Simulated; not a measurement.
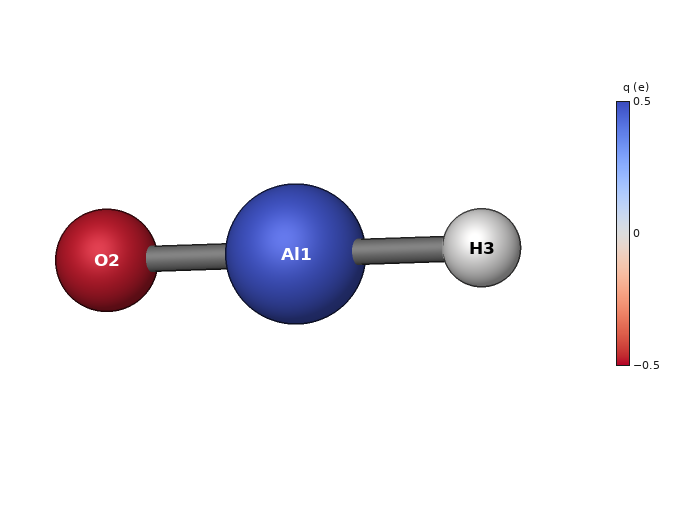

Atoms are coloured by their Mulliken charges. Computed geometry: PBE0-D4/def2-TZVP optimisation. Method: RKS PBE0-D4/def2-TZVP.

Give the Mulliken charges atom by atom.

```json
{"atom": "Al1", "value (e)": "0.48"}
{"atom": "O2", "value (e)": "−0.48"}
{"atom": "H3", "value (e)": "0.00"}
```

Mulliken values depend strongly on the basis set and can even reverse the polarity of a bond.

Timing: the PBE0-D4/def2-TZVP vibrational analysis behind this (3 atoms in its input) took 7 s on 4 threads of AMD EPYC. The host was shared, so the time is rough. The program was a development build.
